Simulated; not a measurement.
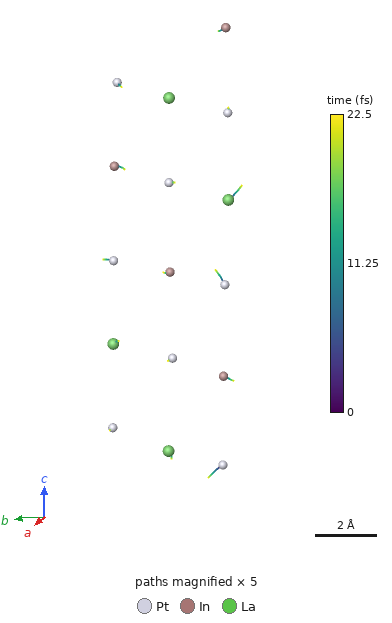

A Born-Oppenheimer molecular dynamics run of a slab of composition LaInPt$_{2}$ (16 atoms in the cell), of which 22 fs are on record. Lines trace each atom's path, coloured by time; spheres stand at the starting positions. The excursions are magnified 5 times. Seen slightly off an axis in the simulation cell, with the vacuum cut short.

Level of theory: DFT, PAW plane waves, PBE. Run with plane-wave cutoff 420 eV; k-point mesh 4 × 4 × 1; Gaussian smearing 0.1 eV; Langevin thermostat (NVT); set temperature 900 K; time step 0.5 fs.

> How do the atoms move?

Root-mean-square distances from the starting positions over the second half, with the common drift of all atoms taken out: La 0.07 Å, In 0.06 Å, Pt 0.06 Å. The run lasts only 22 fs, too short to tell vibration from diffusion. The mean temperature in the second half is 967 K (standard deviation 95 K). The potential energy in the second half lies on average 12.8 meV per atom above the first frame. The run was cut off by its time limit after 45 steps.

The run took 40 min on 2 threads of Arm Neoverse N1, on a shared host, peak memory 1.8 GiB.
